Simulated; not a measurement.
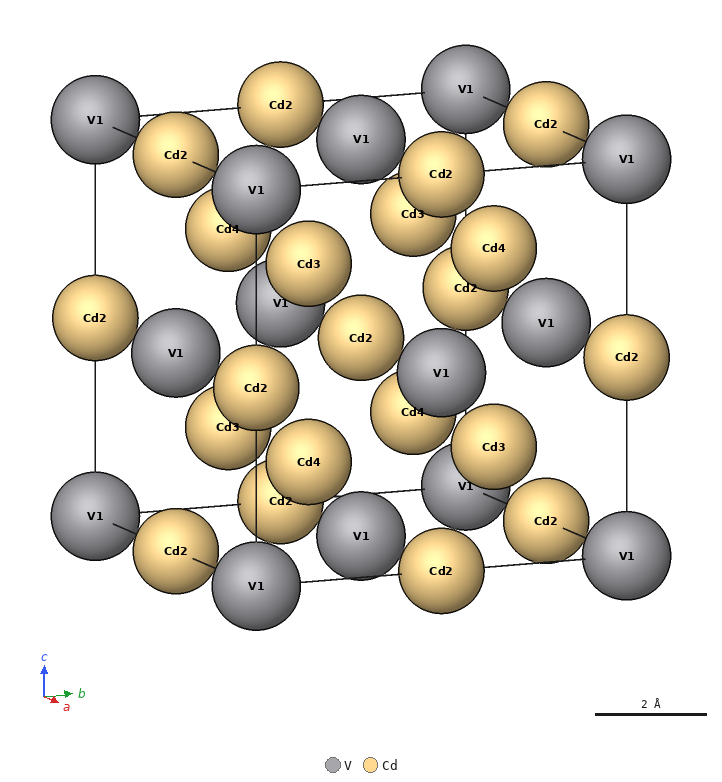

**Figure 1.** The input geometry (spheres-only view of the cell 4 times as large as that of the calculation, set on its symmetry axes, seen slightly off an axis; atoms are numbered from 1 in the order of the input).

Run report: VCd3, geometry relaxation (part 1 of 3)

- system: VCd3 (Fm-3m, 4 atoms in the cell)
- method: DFT PBE, scalar-relativistic, plane waves, PAW, spin-polarised

The structure was made by swapping elements on the sites of another compound; it need not be a known phase. It belongs to a series of runs on one base structure; here: BiF3 (D0_3) type (Fm-3m, No. 225). Figures and captions count atoms from 1; the log counts them from 0 in places.

**Input**
```yaml
crystal:
  lattice:
    - [0.0, 3.6406314696, 3.6406314696]
    - [3.6406314696, 0.0, 3.6406314696]
    - [3.6406314696, 3.6406314696, 0.0]
  atoms:
    - { symbol: V, position: [0.0, 0.0, 0.0], spin: 3.23 }
    - { symbol: Cd, position: [0.5, 0.5, 0.5] }
    - { symbol: Cd, position: [0.25, 0.25, 0.25] }
    - { symbol: Cd, position: [0.75, 0.75, 0.75] }
basis:
  ecutwfc: 420
kpoints:
  mp_grid: { grid: [4, 4, 4] }
hamiltonian:
  xc: pbe
scf:
  occupations: { method: gaussian, width: 0.1 }
  lower_state_search: "off"
output:
  forces: true
  stress: true
  eigenvalues: true
  populations: true
magnetization:
  spin_polarized: true
relax:
  adjacent_minimum: "off"
  f_tol: 0.04
  max_steps: 70
  cell: { stress_tol: 0.4 }
```

Hardware: 1 thread of Arm Neoverse V2, 24 GiB of memory available, shared host.

Launch command:
```bash
dft run input.yaml --threads 1 --pin off --max-ram 2560MiB --backend cpu --events-out ev --progress --plain --runs-dir out
```

**What the program printed**
```
Engine: dft, aarch64-unknown-linux-gnu
Pseudopotentials: kind: paw
Pseudopotential: V, paw, valence charge 13, recommended cutoff 420 eV (normal), V.paw
Pseudopotential: Cd, paw, valence charge 20, recommended cutoff 420 eV (normal), Cd.paw
Functional definition: PBE
  parameter kappa = 0.804
  parameter beta = 0.06672455060314922
  exchange = pbe_x(kappa = kappa, mu = beta*pi^2/3)
  correlation = pbe_c(beta = beta)
Crystal: 4 atoms, lattice volume = 96.507 Å³
Basis set: ecut = 420 eV, 1917 PW (Γ), exchange–correlation on 72×72×72 points (8 copies of the dense FFT grid, shifted against one another)
Bands: 46, of which v1, the nominal top of the filled ones, is band 37 counted from 1 (36 counted from 0)
Symmetry: 48 space group operations
Space group: Fm-3m (ITA 225), of the structure as read, at distance tolerance 4.6e-5 Å
Magnetic group: BNS 225.116 (UNI 1618), of the structure as read, at distance tolerance 4.6e-5 Å
k-points: 8 of 64
Non-local potential: V, projectors of the file, l = 0: 3, l = 1: 2, l = 2: 3, l = 3: 1
Non-local potential: Cd, projectors of the file, l = 0: 3, l = 1: 2, l = 2: 2, l = 3: 1
PAW form: soft (Blöchl's): semilocal exchange-correlation on the pseudo side does not see the compensation charge
PAW one-centre angular grid: V, 590 points (default); XC on 64 Gauss nodes
PAW one-centre angular grid: Cd, 590 points (default); XC on 64 Gauss nodes
Initial density: superposition of atomic densities (chi_scale 0.1, normalization cell)
Starting moments: Σ|m| = 3.23 μB on 1 of 4 sites
Initial wavefunctions: pseudopotential atomic-orbital guess
Functional: x = pbe(κ = 0.804, μ = 0.2195149727645171), c = pbe(β = 0.06672455060314922)
SCF iter   1: F=—  HF=-27675.921356 eV  |F-HF|=—  |Δ(HF+E_count)|=         —  Δρ=7.63e-2 (↑7.63e-2 ↓3.51e-2)  dr2=1.89e1  dr2_m=5.78e-1  M=4.454 μB ∫|m|=4.520 μB  β_m=1.00  ethr=3.10e-3  ⟨swp⟩=5.9  Hψ=2322  notcnv=0  defer=4
preconditioner: auto → Kerker (q_TF=auto, 2.604 Å⁻¹)  [metal: Δε(μ)=0.020 eV  Ē_g=9.351 eV  σ=0.100 eV  W_gap=0.11  n_scr=26 (ndim 8)  ℏωp=24.2 eV  f_vac=0.000  D(μ)=3.67/eV (n_scr^D=26)]
spin=Collinear: Kerker preconditioning applied to the charge; magnetization (m = ρ↑ − ρ↓) channel mixes plain (no charge-response kernel on spin).
SCF iter   2: F=—  HF=-27674.153252 eV  |F-HF|=—  |Δ(HF+E_count)|=    1.77e0  Δρ=2.98e-2 (↑2.98e-2 ↓2.20e-2)  dr2=9.11e-1  dr2_m=4.85e-1  M=3.550 μB ∫|m|=3.825 μB  β_m=0.30  ethr=3.10e-3  ⟨swp⟩=2.8  Hψ=1492  notcnv=0  defer=44
SCF iter   3: F=—  HF=-27674.085238 eV  |F-HF|=—  |Δ(HF+E_count)|=   6.80e-2  Δρ=2.32e-2 (↑2.32e-2 ↓1.66e-2)  dr2=4.82e-1  dr2_m=2.94e-1  M=3.437 μB ∫|m|=3.743 μB  β_m=0.30  ethr=1.25e-3  ⟨swp⟩=1.9  Hψ=913  notcnv=0  defer=44
SCF iter   4: F=—  HF=-27673.995662 eV  |F-HF|=—  |Δ(HF+E_count)|=   8.96e-2  Δρ=1.43e-2 (↑9.69e-3 ↓1.43e-2)  dr2=7.36e-2  dr2_m=1.15e-1  M=3.413 μB ∫|m|=3.714 μB  β_m=0.30  ethr=6.60e-4  ⟨swp⟩=2.1  Hψ=1224  notcnv=0  defer=44
SCF iter   5: F=—  HF=-27674.063572 eV  |F-HF|=—  |Δ(HF+E_count)|=   6.79e-2  Δρ=3.03e-2 (↑3.03e-2 ↓9.96e-3)  dr2=6.59e-1  dr2_m=3.52e-1  M=2.989 μB ∫|m|=3.326 μB  β_m=0.30  ethr=1.01e-4  ⟨swp⟩=2.1  Hψ=1381  notcnv=0  defer=44
SCF iter   6: F=—  HF=-27674.029877 eV  |F-HF|=—  |Δ(HF+E_count)|=   3.37e-2  Δρ=6.44e-3 (↑5.86e-3 ↓6.44e-3)  dr2=3.48e-3  dr2_m=3.26e-2  M=3.233 μB ∫|m|=3.576 μB  β_m=1.00  ethr=1.01e-4  ⟨swp⟩=2.0  Hψ=1176  notcnv=0  defer=44
SCF iter   7: F=—  HF=-27674.042776 eV  |F-HF|=—  |Δ(HF+E_count)|=   1.29e-2  Δρ=1.58e-3 (↑1.58e-3 ↓1.14e-3)  dr2=2.56e-3  dr2_m=1.23e-3  M=3.176 μB ∫|m|=3.544 μB  β_m=0.30  ethr=4.77e-6  ⟨swp⟩=2.0  Hψ=1257  notcnv=0  defer=44
SCF iter   8: F=—  HF=-27674.043032 eV  |F-HF|=—  |Δ(HF+E_count)|=   2.56e-4  Δρ=5.97e-4 (↑5.00e-4 ↓5.97e-4)  dr2=1.58e-4  dr2_m=2.42e-4  M=3.185 μB ∫|m|=3.555 μB  β_m=1.00  ethr=3.51e-6  ⟨swp⟩=2.0  Hψ=1213  notcnv=0  defer=44
SCF iter   9: F=—  HF=-27674.042867 eV  |F-HF|=—  |Δ(HF+E_count)|=   1.65e-4  Δρ=3.56e-4 (↑3.56e-4 ↓2.33e-4)  dr2=6.32e-4  dr2_m=4.66e-6  M=3.181 μB ∫|m|=3.557 μB  β_m=1.00  ethr=2.17e-7  ⟨swp⟩=2.0  Hψ=1164  notcnv=0  defer=44
SCF iter  10: F=—  HF=-27674.042581 eV  |F-HF|=—  |Δ(HF+E_count)|=   2.86e-4  Δρ=4.92e-4 (↑4.92e-4 ↓2.70e-4)  dr2=7.68e-5  dr2_m=1.26e-4  M=3.163 μB ∫|m|=3.542 μB  β_m=0.30  ethr=2.17e-7  ⟨swp⟩=2.0  Hψ=1140  notcnv=0  defer=44
SCF iter  11: F=—  HF=-27674.042611 eV  |F-HF|=—  |Δ(HF+E_count)|=   3.03e-5  Δρ=6.08e-4 (↑6.08e-4 ↓2.44e-4)  dr2=2.11e-4  dr2_m=1.58e-4  M=3.156 μB ∫|m|=3.536 μB  β_m=0.30  ethr=1.05e-7  ⟨swp⟩=2.0  Hψ=1095  notcnv=0  defer=44
SCF iter  12: F=—  HF=-27674.042670 eV  |F-HF|=—  |Δ(HF+E_count)|=   5.94e-5  Δρ=2.86e-4 (↑2.86e-4 ↓2.47e-4)  dr2=4.02e-4  dr2_m=7.49e-7  M=3.166 μB ∫|m|=3.546 μB  β_m=1.00  ethr=1.05e-7  ⟨swp⟩=2.0  Hψ=1080  notcnv=0  defer=44
SCF iter  13: F=—  HF=-27674.042650 eV  |F-HF|=—  |Δ(HF+E_count)|=   2.01e-5  Δρ=5.02e-4 (↑5.02e-4 ↓2.10e-4)  dr2=1.37e-4  dr2_m=1.11e-4  M=3.151 μB ∫|m|=3.532 μB  β_m=0.30  ethr=1.05e-7  ⟨swp⟩=1.9  Hψ=953  notcnv=0  defer=44
SCF iter  14: F=—  HF=-27674.042666 eV  |F-HF|=—  |Δ(HF+E_count)|=   1.58e-5  Δρ=2.27e-4 (↑2.27e-4 ↓1.66e-4)  dr2=7.04e-6  dr2_m=3.41e-5  M=3.152 μB ∫|m|=3.534 μB  β_m=0.30  ethr=1.05e-7  ⟨swp⟩=1.9  Hψ=744  notcnv=0  defer=44
SCF iter  15: F=—  HF=-27674.042678 eV  |F-HF|=—  |Δ(HF+E_count)|=   1.24e-5  Δρ=2.03e-4 (↑2.03e-4 ↓1.37e-4)  dr2=7.73e-6  dr2_m=2.55e-5  M=3.150 μB ∫|m|=3.532 μB  β_m=0.30  ethr=9.65e-9  ⟨swp⟩=2.0  Hψ=883  notcnv=0  defer=44
Mixer restart at iter 15: flushing history
spin-set hold released at iteration 15 (site moments' squared step at or under half its running peak, from the soft ceiling on): the magnetisation degrees of freedom join the quasi-Newton model from the next iteration; the mixer history was flushed
SCF iter  16: F=—  HF=-27674.042686 eV  |F-HF|=—  |Δ(HF+E_count)|=   7.60e-6  Δρ=1.47e-4 (↑1.47e-4 ↓1.13e-4)  dr2=2.93e-6  dr2_m=1.49e-5  M=3.150 μB ∫|m|=3.532 μB  β_m=0.65  ethr=9.65e-9  ⟨swp⟩=2.0  Hψ=909  notcnv=0  defer=44
SCF iter  17: F=—  HF=-27674.042699 eV  |F-HF|=—  |Δ(HF+E_count)|=   1.30e-5  Δρ=1.28e-4 (↑1.28e-4 ↓2.98e-5)  dr2=1.70e-5  dr2_m=5.27e-6  M=3.145 μB ∫|m|=3.528 μB  β_m=0.55  ethr=4.01e-9  ⟨swp⟩=2.0  Hψ=1159  notcnv=0  defer=44
SCF iter  18: F=—  HF=-27674.042698 eV  |F-HF|=—  |Δ(HF+E_count)|=   9.86e-7  Δρ=3.07e-5 (↑3.07e-5 ↓1.96e-5)  dr2=6.78e-7  dr2_m=5.15e-7  M=3.146 μB ∫|m|=3.529 μB  β_m=0.78  ethr=4.01e-9  ⟨swp⟩=2.0  Hψ=1071  notcnv=0  defer=44
SCF iter  19: F=—  HF=-27674.042698 eV  |F-HF|=—  |Δ(HF+E_count)|=   1.20e-7  Δρ=1.13e-5 (↑1.13e-5 ↓5.26e-6)  dr2=1.37e-7  dr2_m=5.44e-8  M=3.145 μB ∫|m|=3.529 μB  β_m=0.89  ethr=9.28e-10  ⟨swp⟩=2.0  Hψ=906  notcnv=0  defer=44
SCF iter  20: F=-27674.042698 eV  HF=-27674.042698 eV  |F-HF|=5.96e-9  |Δ(HF+E_count)|=   2.79e-8  Δρ=2.60e-6 (↑2.60e-6 ↓8.45e-7)  dr2=8.99e-9  dr2_m=1.12e-9  M=3.145 μB ∫|m|=3.529 μB  ethr=1.37e-10  ⟨swp⟩=9.2  Hψ=2642  notcnv=0
SCF 1 converged in 20 iterations: F = -27674.042698 eV  dr2 = 8.99e-9
  greatest PAW one-centre occupation: 1.000 electrons in one spin orbital (limit 2), on the Cd atom at site 3 (counted from 0), in its partial waves of l = 0
relax step   1: F+E_penalty+E_count = -27674.04269820 eV  Δ(F+E_penalty+E_count) = +0.000e0 eV  max|allowed force component| = 1.301e-18 eV/Å  Δτ_max = 0.0000 Å  P = -7.305 GPa  Ω = 96.507 Å³  (20 SCF iters, dr2 threshold 1.00e-7 eV, accepted)
Crystal: 4 atoms, lattice volume = 83.070 Å³
Basis set: ecut = 420 eV, 1639 PW (Γ), exchange–correlation on 72×72×72 points (8 copies of the dense FFT grid, shifted against one another)
Initial density: handed on by an earlier stage of this run
Starting moments: Σ|m| = 3.23 μB on 1 of 4 sites; this step starts from the density that it was given
Initial wavefunctions: those handed on with the density
iter 1 solved again at ethr=6.66e-4 eV; its pass at ethr=3.10e-3 eV (dr2=4.86e-1 eV) is discarded
SCF iter   1: F=—  HF=-27674.541419 eV  |F-HF|=—  |Δ(HF+E_count)|=         —  Δρ=9.52e-3 (↑8.61e-3 ↓9.52e-3)  dr2=4.89e-1  dr2_m=4.77e-3  M=3.131 μB ∫|m|=3.496 μB  β_m=0.30  ethr=6.66e-4  ⟨swp⟩=1.1  Hψ=3162  notcnv=0
preconditioner: auto → Kerker (q_TF=auto, 2.670 Å⁻¹)  [metal: Δε(μ)=0.006 eV  Ē_g=10.842 eV  σ=0.100 eV  W_gap=0.03  n_scr=26 (ndim 8)  ℏωp=26.1 eV  f_vac=0.000  D(μ)=5.37/eV (n_scr^D=58)]
spin=Collinear: Kerker preconditioning applied to the charge; magnetization (m = ρ↑ − ρ↓) channel mixes plain (no charge-response kernel on spin).
SCF iter   2: F=—  HF=-27674.499664 eV  |F-HF|=—  |Δ(HF+E_count)|=   4.18e-2  Δρ=1.01e-2 (↑1.01e-2 ↓6.59e-3)  dr2=4.74e-2  dr2_m=4.55e-2  M=2.909 μB ∫|m|=3.298 μB  β_m=0.30  ethr=6.66e-4  ⟨swp⟩=2.1  Hψ=899  notcnv=0
preconditioner: auto → Resta (q_TF=auto, 2.670 Å⁻¹)  ε∞=6.6  [insulator: Δε(μ)=0.115 eV  Ē_g=10.980 eV  σ=0.100 eV  W_gap=0.52  n_scr=26 (ndim 8)  ℏωp=26.1 eV  f_vac=0.000  D(μ)=3.80/eV (n_scr^D=26)  ε∞_Penn≈6.6]
spin=Collinear: Resta preconditioning applied to the charge; magnetization (m = ρ↑ − ρ↓) channel mixes plain (no charge-response kernel on spin).
SCF iter   3: F=—  HF=-27674.495546 eV  |F-HF|=—  |Δ(HF+E_count)|=   4.12e-3  Δρ=6.78e-3 (↑6.78e-3 ↓4.92e-3)  dr2=2.29e-2  dr2_m=2.29e-2  M=2.905 μB ∫|m|=3.299 μB  β_m=0.12  ethr=6.49e-5  ⟨swp⟩=1.9  Hψ=888  notcnv=0  defer=3
SCF iter   4: F=—  HF=-27674.495504 eV  |F-HF|=—  |Δ(HF+E_count)|=   4.21e-5  Δρ=5.32e-3 (↑5.32e-3 ↓4.23e-3)  dr2=1.76e-2  dr2_m=1.51e-2  M=2.902 μB ∫|m|=3.298 μB  β_m=0.26  ethr=3.14e-5  ⟨swp⟩=1.0  Hψ=718  notcnv=0  defer=3
SCF iter   5: F=—  HF=-27674.494554 eV  |F-HF|=—  |Δ(HF+E_count)|=   9.49e-4  Δρ=2.22e-3 (↑2.22e-3 ↓2.14e-3)  dr2=4.24e-3  dr2_m=3.07e-3  M=2.888 μB ∫|m|=3.285 μB  β_m=0.51  ethr=2.42e-5  ⟨swp⟩=2.1  Hψ=1179  notcnv=0  defer=3
SCF iter   6: F=—  HF=-27674.494834 eV  |F-HF|=—  |Δ(HF+E_count)|=   2.80e-4  Δρ=3.25e-4 (↑3.25e-4 ↓9.79e-5)  dr2=8.05e-5  dr2_m=2.05e-5  M=2.854 μB ∫|m|=3.252 μB  β_m=0.76  ethr=5.81e-6  ⟨swp⟩=2.3  Hψ=1221  notcnv=0  defer=3
SCF iter   7: F=—  HF=-27674.494868 eV  |F-HF|=—  |Δ(HF+E_count)|=   3.45e-5  Δρ=1.22e-4 (↑1.22e-4 ↓5.25e-5)  dr2=4.89e-6  dr2_m=3.41e-6  M=2.853 μB ∫|m|=3.252 μB  β_m=0.88  ethr=1.10e-7  ⟨swp⟩=2.1  Hψ=1085  notcnv=0  defer=3
SCF iter   8: F=—  HF=-27674.494882 eV  |F-HF|=—  |Δ(HF+E_count)|=   1.37e-5  Δρ=3.68e-5 (↑3.68e-5 ↓1.32e-5)  dr2=5.53e-7  dr2_m=3.19e-7  M=2.850 μB ∫|m|=3.249 μB  β_m=0.94  ethr=6.70e-9  ⟨swp⟩=2.0  Hψ=1169  notcnv=0  defer=3
SCF iter   9: F=—  HF=-27674.494883 eV  |F-HF|=—  |Δ(HF+E_count)|=   9.12e-7  Δρ=4.05e-5 (↑4.05e-5 ↓7.47e-6)  dr2=2.11e-6  dr2_m=3.02e-7  M=2.849 μB ∫|m|=3.248 μB  β_m=0.97  ethr=5.48e-10  ⟨swp⟩=7.4  Hψ=2731  notcnv=0  recentre
iter 10 did not close the SCF: its close was put off until two iterations running show no level that it waits for move by more than its bar (scf_convergence_deferred on its scf_iter line)
SCF iter  10: F=-27674.494883 eV  HF=-27674.494883 eV  |F-HF|=9.79e-8  |Δ(HF+E_count)|=   1.84e-7  Δρ=9.86e-6 (↑9.86e-6 ↓3.88e-6)  dr2=1.16e-7  dr2_m=1.94e-8  M=2.849 μB ∫|m|=3.249 μB  β_m=0.98  ethr=5.48e-10  ⟨swp⟩=2.4  Hψ=2327  notcnv=0
SCF iter  11: F=-27674.494883 eV  HF=-27674.494883 eV  |F-HF|=3.27e-8  |Δ(HF+E_count)|=   9.95e-9  Δρ=4.91e-6 (↑4.91e-6 ↓1.30e-6)  dr2=3.63e-8  dr2_m=3.30e-9  M=2.849 μB ∫|m|=3.249 μB  ethr=1.59e-10  ⟨swp⟩=2.2  Hψ=2206  notcnv=0
SCF 2 converged in 11 iterations: F = -27674.494883 eV  dr2 = 3.63e-8
relax step   2: F+E_penalty+E_count = -27674.49488278 eV  Δ(F+E_penalty+E_count) = -4.522e-1 eV  max|allowed force component| = 2.978e-17 eV/Å  Δτ_max = 0.0000 Å  P = -2.325 GPa  Ω = 83.070 Å³  energy of the carried Pulay correction = +4.575e-3 eV  (11 SCF iters, dr2 threshold 4.00e-7 eV, accepted)
Crystal: 4 atoms, lattice volume = 78.011 Å³
Basis set: ecut = 420 eV, 1471 PW (Γ), exchange–correlation on 72×72×72 points (8 copies of the dense FFT grid, shifted against one another)
iter 1 solved again at ethr=1.60e-4 eV; its pass at ethr=3.10e-3 eV (dr2=1.17e-1 eV) is discarded
SCF iter   1: F=—  HF=-27674.527038 eV  |F-HF|=—  |Δ(HF+E_count)|=         —  Δρ=5.02e-3 (↑4.23e-3 ↓5.02e-3)  dr2=1.18e-1  dr2_m=1.11e-3  M=2.854 μB ∫|m|=3.239 μB  β_m=0.30  ethr=1.60e-4  ⟨swp⟩=1.1  Hψ=3101  notcnv=0
preconditioner: auto → Kerker (q_TF=auto, 2.698 Å⁻¹)  [metal: Δε(μ)=0.085 eV  Ē_g=11.248 eV  σ=0.100 eV  W_gap=0.42  n_scr=26 (ndim 8)  ℏωp=26.9 eV  f_vac=0.000  D(μ)=4.77/eV (n_scr^D=58)]
spin=Collinear: Kerker preconditioning applied to the charge; magnetization (m = ρ↑ − ρ↓) channel mixes plain (no charge-response kernel on spin).
SCF iter   2: F=—  HF=-27674.515336 eV  |F-HF|=—  |Δ(HF+E_count)|=   1.17e-2  Δρ=4.21e-3 (↑4.21e-3 ↓3.35e-3)  dr2=1.13e-2  dr2_m=8.47e-3  M=2.762 μB ∫|m|=3.154 μB  β_m=0.32  ethr=1.60e-4  ⟨swp⟩=2.0  Hψ=883  notcnv=0
SCF iter   3: F=—  HF=-27674.514672 eV  |F-HF|=—  |Δ(HF+E_count)|=   6.64e-4  Δρ=3.36e-3 (↑3.36e-3 ↓2.54e-3)  dr2=5.75e-3  dr2_m=5.35e-3  M=2.743 μB ∫|m|=3.140 μB  β_m=0.14  ethr=1.55e-5  ⟨swp⟩=1.0  Hψ=736  notcnv=0
SCF iter   4: F=—  HF=-27674.514831 eV  |F-HF|=—  |Δ(HF+E_count)|=   1.59e-4  Δρ=2.78e-3 (↑2.78e-3 ↓2.14e-3)  dr2=3.94e-3  dr2_m=3.73e-3  M=2.728 μB ∫|m|=3.129 μB  β_m=0.30  ethr=7.88e-6  ⟨swp⟩=1.0  Hψ=736  notcnv=0
SCF iter   5: F=—  HF=-27674.515280 eV  |F-HF|=—  |Δ(HF+E_count)|=   4.49e-4  Δρ=1.37e-3 (↑1.37e-3 ↓1.11e-3)  dr2=6.25e-4  dr2_m=9.38e-4  M=2.683 μB ∫|m|=3.096 μB  β_m=0.67  ethr=5.40e-6  ⟨swp⟩=2.1  Hψ=1141  notcnv=0
SCF iter   6: F=—  HF=-27674.516340 eV  |F-HF|=—  |Δ(HF+E_count)|=   1.06e-3  Δρ=4.36e-4 (↑4.36e-4 ↓1.64e-4)  dr2=1.48e-4  dr2_m=5.19e-5  M=2.589 μB ∫|m|=3.023 μB  β_m=0.84  ethr=8.56e-7  ⟨swp⟩=2.0  Hψ=1228  notcnv=0
SCF iter   7: F=—  HF=-27674.516314 eV  |F-HF|=—  |Δ(HF+E_count)|=   2.57e-5  Δρ=1.30e-4 (↑1.30e-4 ↓9.06e-5)  dr2=1.61e-5  dr2_m=5.60e-6  M=2.580 μB ∫|m|=3.017 μB  β_m=0.92  ethr=2.02e-7  ⟨swp⟩=2.0  Hψ=820  notcnv=0
SCF iter   8: F=—  HF=-27674.516322 eV  |F-HF|=—  |Δ(HF+E_count)|=   7.80e-6  Δρ=9.86e-5 (↑9.86e-5 ↓2.20e-5)  dr2=1.32e-5  dr2_m=1.55e-6  M=2.570 μB ∫|m|=3.008 μB  β_m=0.96  ethr=2.21e-8  ⟨swp⟩=2.0  Hψ=1196  notcnv=0
SCF iter   9: F=—  HF=-27674.516321 eV  |F-HF|=—  |Δ(HF+E_count)|=   8.06e-7  Δρ=2.29e-5 (↑2.29e-5 ↓1.08e-5)  dr2=1.03e-6  dr2_m=4.28e-8  M=2.571 μB ∫|m|=3.009 μB  β_m=0.92  ethr=1.81e-8  ⟨swp⟩=1.1  Hψ=731  notcnv=0
iter 10 did not close the SCF: its close was put off for a magnetic moment that had not settled (scf_convergence_deferred on its scf_iter line)
SCF iter  10: F=-27674.516321 eV  HF=-27674.516322 eV  |F-HF|=2.30e-7  |Δ(HF+E_count)|=   1.10e-7  Δρ=1.68e-5 (↑1.68e-5 ↓5.26e-6)  dr2=2.78e-7  dr2_m=5.80e-8  M=2.572 μB ∫|m|=3.010 μB  β_m=0.80  ethr=5.48e-10  ⟨swp⟩=5.2  Hψ=2484  notcnv=0
SCF iter  11: F=-27674.516322 eV  HF=-27674.516322 eV  |F-HF|=4.73e-8  |Δ(HF+E_count)|=   2.91e-9  Δρ=7.52e-6 (↑7.52e-6 ↓1.76e-6)  dr2=5.67e-8  dr2_m=1.12e-8  M=2.572 μB ∫|m|=3.010 μB  ethr=3.80e-10  ⟨swp⟩=2.0  Hψ=2139  notcnv=0
SCF 3 converged in 11 iterations: F = -27674.516322 eV  dr2 = 5.67e-8
relax step   3: F+E_penalty+E_count = -27674.51632152 eV  Δ(F+E_penalty+E_count) = -2.144e-2 eV  max|allowed force component| = 3.094e-17 eV/Å  Δτ_max = 0.0000 Å  P = +1.239 GPa  Ω = 78.011 Å³  energy of the carried Pulay correction = +6.481e-3 eV  (11 SCF iters, dr2 threshold 4.00e-7 eV, accepted)
Crystal: 4 atoms, lattice volume = 79.698 Å³
iter 1 solved again at ethr=2.45e-5 eV; its pass at ethr=3.10e-3 eV (dr2=1.79e-2 eV) is discarded
```

The PBE cell relaxation behind this (4 atoms in its input) needed 31 s of wall time on one thread of Arm Neoverse V2. The machine was shared, so the time is rough. The program was a development build.
